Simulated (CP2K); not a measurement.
# Core excitations of benzimidazole, part 2 of 2

Where do the core excitations of benzimidazole lie (N K edge), and which settings decide that?

CP2K 2026.2; core excitations of benzimidazole by linear-response TDDFT with core-valence separation.

So far. Step 2 (Relaxing the start structure): The optimisation converged. Bond lengths (Å): C1–C2 1.412, C1–C9 1.393, C2–C3 1.395, C3–C4 1.397, C4–N5 1.386, C4–C8 1.420, N5–C6 1.382, C6–N7 1.317, N7–C8 1.394, C8–C9 1.402, C–H 1.087 to 1.090, N–H 1.013.

## Step 4: GW2X correction, N K edge

Level of this step: core excitations by linear-response TDDFT with core-valence separation, all-electron GAPW, PBEh(45%), GW2X correction of the core level (CP2K).

Changed: GW2X switched on. The orbitals of the earlier run with this functional and basis are copied in, so most of the SCF is skipped.

Input file run.inp:

```
&GLOBAL
  PROJECT mol
  RUN_TYPE ENERGY
  PRINT_LEVEL LOW
  PREFERRED_DIAG_LIBRARY SCALAPACK
&END GLOBAL
&FORCE_EVAL
  &DFT
    BASIS_SET_FILE_NAME EMSL_BASIS_SETS
    POTENTIAL_FILE_NAME POTENTIAL
    AUTO_BASIS RI_XAS MEDIUM
    CHARGE 0
    &MGRID
      CUTOFF 300
      REL_CUTOFF 50
      NGRIDS 5
    &END MGRID
    &QS
      METHOD GAPW
    &END QS
    &POISSON
      PERIODIC NONE
      PSOLVER WAVELET
    &END POISSON
    &SCF
      SCF_GUESS RESTART
      EPS_SCF 1.0E-07
      MAX_SCF 60
    &END SCF
    &XC
      &XC_FUNCTIONAL
        &HYB_GGA_XC_PBEH
          _BETA 0.45
        &END HYB_GGA_XC_PBEH
      &END XC_FUNCTIONAL
      &HF
        FRACTION 0.45
        &MEMORY
          MAX_MEMORY 6000
        &END MEMORY
      &END HF
    &END XC
    &XAS_TDP
      &DONOR_STATES
        DEFINE_EXCITED BY_INDEX
        ATOM_LIST 5 7
        STATE_TYPES 1s 1s
        N_SEARCH 9
        LOCALIZE
      &END DONOR_STATES
      TAMM_DANCOFF T
      N_EXCITED 30
      GRID N 150 200
      &KERNEL
        RI_REGION 3
        &XC_FUNCTIONAL
          &HYB_GGA_XC_PBEH
            _BETA 0.45
          &END HYB_GGA_XC_PBEH
        &END XC_FUNCTIONAL
        &EXACT_EXCHANGE
          FRACTION 0.45
        &END EXACT_EXCHANGE
      &END KERNEL
      &GW2X
      &END GW2X
    &END XAS_TDP
    &LOCALIZE
    &END LOCALIZE
  &END DFT
  &SUBSYS
    &CELL
      ABC 15 15 15
      PERIODIC NONE
    &END CELL
    &TOPOLOGY
      &CENTER_COORDINATES
      &END CENTER_COORDINATES
    &END TOPOLOGY
    &COORD
      C    -2.042523   -0.510135    0.004901
      C    -1.826307    0.884548    0.040313
      C    -0.539658    1.422979    0.045177
      C     0.520513    0.513107    0.011538
      N     1.897452    0.669754    0.006750
      C     2.445419   -0.598517   -0.040205
      N     1.545968   -1.559482   -0.066818
      C     0.322265   -0.892584   -0.031172
      C    -0.980631   -1.411326   -0.030830
      H    -3.065453   -0.885394    0.004130
      H    -2.684134    1.555823    0.064798
      H    -0.378404    2.500425    0.073067
      H     2.408071    1.544972    0.025698
      H     3.522054   -0.746306   -0.049865
      H    -1.144633   -2.487864   -0.057482
    &END COORD
    &KIND C
      BASIS_SET aug-cc-pVDZ
      POTENTIAL ALL
    &END KIND
    &KIND N
      BASIS_SET aug-cc-pVDZ
      POTENTIAL ALL
    &END KIND
    &KIND H
      BASIS_SET aug-cc-pVDZ
      POTENTIAL ALL
    &END KIND
  &END SUBSYS
&END FORCE_EVAL
```

The run is started by

```
$ OMP_NUM_THREADS=2 cp2k.psmp -i run.inp -o run.out
```

Numbers of over 12 decimals in the logs are rounded to 6 here.

What it wrote:

```text
 [... SCF ...]
 Total energy:                                              -379.506196
 [...]
  # Start of calculations for donor state of type 1s for atom   5 of kind N
    The following localized MO(s) have been associated with the donor state(s)
    based on the overlap with the components of a minimal STO basis:
                                             Spin   MO index     overlap(sum)
                                                1          1          0.99027
    The next best overlap for spin 1 is 0.00000 for MO with index    1
    Mulliken population analysis retricted to the associated MO(s) yields:
                                                  Spin  MO index     charge
                                                     1         1      0.990
    - GW2X correction for donor MO with spin  1 and MO index    1:
                             iteration                convergence (eV)
                                     1                       14.268446
                                     2                        3.655850
                                     3                        0.082686
                                     4                        0.000035
      Final GW2X shift for this donor MO (eV):   4.758920
    Calculations done:
    First singlet XAS excitation energy (eV):                403.114257
    Ionization potentials for XPS (GW2X):                    406.961249
  # Start of calculations for donor state of type 1s for atom   7 of kind N
    The following localized MO(s) have been associated with the donor state(s)
    based on the overlap with the components of a minimal STO basis:
                                             Spin   MO index     overlap(sum)
                                                1          2          0.99133
    The next best overlap for spin 1 is 0.00000 for MO with index    1
    Mulliken population analysis retricted to the associated MO(s) yields:
                                                  Spin  MO index     charge
                                                     1         2      0.991
    - GW2X correction for donor MO with spin  1 and MO index    2:
                             iteration                convergence (eV)
                                     1                       13.972756
                                     2                        3.923774
                                     3                        0.104115
                                     4                        0.000060
      Final GW2X shift for this donor MO (eV):   4.786270
    Calculations done:
    First singlet XAS excitation energy (eV):                400.342400
    Ionization potentials for XPS (GW2X):                    405.061513
  !===========================================================================!
  !     End of TDDFPT driven X-rays absorption spectroscopy calculations      !
  !===========================================================================!
 ENERGY| Total FORCE_EVAL ( QS ) energy [hartree]           -377.499857
```

The job ended after 56 s (2 threads of Arm Neoverse V2, shared host; peak memory 4.2 GiB; 1.7 min of CPU time).

The closing ENERGY line (-377.500 Ha) differs from the SCF total energy (-379.506 Ha); it is printed after the GW2X step and isn't used here.

Against PBEh(45%) in aug-cc-pVDZ, the leading lines move by +4.75 eV (N5, to 403.11) and +4.78 eV (N7, to 400.34).

```
atom  GW2X shift (eV)  core ionisation energy (eV)  leading line (eV)  term value (eV)
  N5             4.76                       406.96             403.11             3.85
  N7             4.79                       405.06             400.34             4.72
```

## Step 5: Another basis, N K edge

Changed: basis from aug-cc-pVDZ to pc-2.

Input file run.inp:

```
&GLOBAL
  PROJECT mol
  RUN_TYPE ENERGY
  PRINT_LEVEL LOW
  PREFERRED_DIAG_LIBRARY SCALAPACK
&END GLOBAL
&FORCE_EVAL
  &DFT
    BASIS_SET_FILE_NAME EMSL_BASIS_SETS
    POTENTIAL_FILE_NAME POTENTIAL
    AUTO_BASIS RI_XAS MEDIUM
    CHARGE 0
    &MGRID
      CUTOFF 300
      REL_CUTOFF 50
      NGRIDS 5
    &END MGRID
    &QS
      METHOD GAPW
    &END QS
    &POISSON
      PERIODIC NONE
      PSOLVER WAVELET
    &END POISSON
    &SCF
      SCF_GUESS ATOMIC
      EPS_SCF 1.0E-07
      MAX_SCF 60
    &END SCF
    &XC
      &XC_FUNCTIONAL
        &HYB_GGA_XC_PBEH
          _BETA 0.45
        &END HYB_GGA_XC_PBEH
      &END XC_FUNCTIONAL
      &HF
        FRACTION 0.45
        &MEMORY
          MAX_MEMORY 6000
        &END MEMORY
      &END HF
    &END XC
    &XAS_TDP
      &DONOR_STATES
        DEFINE_EXCITED BY_INDEX
        ATOM_LIST 5 7
        STATE_TYPES 1s 1s
        N_SEARCH 9
        LOCALIZE
      &END DONOR_STATES
      TAMM_DANCOFF T
      N_EXCITED 30
      GRID N 150 200
      &KERNEL
        RI_REGION 3
        &XC_FUNCTIONAL
          &HYB_GGA_XC_PBEH
            _BETA 0.45
          &END HYB_GGA_XC_PBEH
        &END XC_FUNCTIONAL
        &EXACT_EXCHANGE
          FRACTION 0.45
        &END EXACT_EXCHANGE
      &END KERNEL
    &END XAS_TDP
    &LOCALIZE
    &END LOCALIZE
  &END DFT
  &SUBSYS
    &CELL
      ABC 15 15 15
      PERIODIC NONE
    &END CELL
    &TOPOLOGY
      &CENTER_COORDINATES
      &END CENTER_COORDINATES
    &END TOPOLOGY
    &COORD
      C    -2.042523   -0.510135    0.004901
      C    -1.826307    0.884548    0.040313
      C    -0.539658    1.422979    0.045177
      C     0.520513    0.513107    0.011538
      N     1.897452    0.669754    0.006750
      C     2.445419   -0.598517   -0.040205
      N     1.545968   -1.559482   -0.066818
      C     0.322265   -0.892584   -0.031172
      C    -0.980631   -1.411326   -0.030830
      H    -3.065453   -0.885394    0.004130
      H    -2.684134    1.555823    0.064798
      H    -0.378404    2.500425    0.073067
      H     2.408071    1.544972    0.025698
      H     3.522054   -0.746306   -0.049865
      H    -1.144633   -2.487864   -0.057482
    &END COORD
    &KIND C
      BASIS_SET pc-2
      POTENTIAL ALL
    &END KIND
    &KIND N
      BASIS_SET pc-2
      POTENTIAL ALL
    &END KIND
    &KIND H
      BASIS_SET pc-2
      POTENTIAL ALL
    &END KIND
  &END SUBSYS
&END FORCE_EVAL
```

What it wrote:

```text
 [... SCF ...]
 Total energy:                                              -379.589542
 [...]
  # Start of calculations for donor state of type 1s for atom   5 of kind N
    The following localized MO(s) have been associated with the donor state(s)
    based on the overlap with the components of a minimal STO basis:
                                             Spin   MO index     overlap(sum)
                                                1          1          0.99914
[...]
Mulliken population analysis retricted to the associated MO(s) yields:
                                                  Spin  MO index     charge
                                                     1         2      0.999
    Calculations done:
    First singlet XAS excitation energy (eV):                395.095094
  !===========================================================================!
  !     End of TDDFPT driven X-rays absorption spectroscopy calculations      !
  !===========================================================================!
 ENERGY| Total FORCE_EVAL ( QS ) energy [hartree]           -379.589542
```

The job ended after 3.7 min (2 threads; peak memory 7.2 GiB).

Against PBEh(45%) in aug-cc-pVDZ, the leading lines move by -0.42 eV (N5, to 397.94) and -0.46 eV (N7, to 395.10); the strength of N5's goes from 0.0276 to 0.0289. The next line of N5 over the strength cut lies 0.96 eV higher, against 0.85.

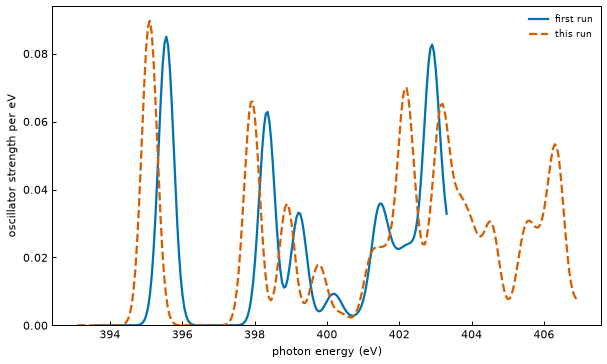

This run beside the first.

## Step 6: The N K edge level by level

| level | exact exchange (%) | N5 (eV) | N7 (eV) |
| --- | --- | --- | --- |
| PBEh(45%) | 45 | 398.36 | 395.56 |
| PBEh(45%) + GW2X | 45 | 403.11 | 400.34 |

Leading lines.

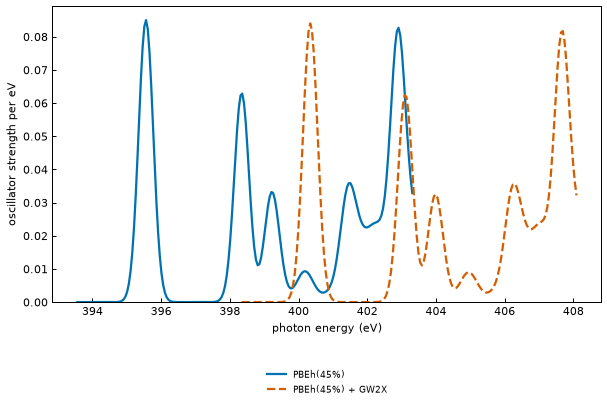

The spectrum at each level.

## Step 7: What came out

| Property | Result |
| --- | --- |
| N 1s ionisation energy, PBEh(45%) + GW2X | N5 406.96 and N7 405.06 eV |
| N K edge, leading lines, PBEh(45%) + GW2X | N5 403.11 eV and N7 400.34 eV |

What this shows: At PBEh(45%) + GW2X the leading lines run from N7 (bonded to 2 C) to N5 (bonded to 2 C and H) over 2.77 eV. Lines are vertical, at one geometry, with no vibrational structure. GW2X ionisation energies and lines can be off by 1 to 2 eV either way, and a good line position may hide errors that cancel. These values hold no scalar relativity, about 0.2 eV for N 1s. Rydberg lines, and the discretised continuum above threshold, depend on the basis and the box.

[Banner, clock and machine lines of the logs are left out without a mark of their own.]

[Logs are printed without paths, hosts, clocks, repeated set-up lines and the standing remarks that a program may print on its own settings, such as how far it seeks lower states.]

[Hosts, paths, dates, database ids (printed as entryN), source tags and the programs' standing remarks are cut or masked in the printed files.]
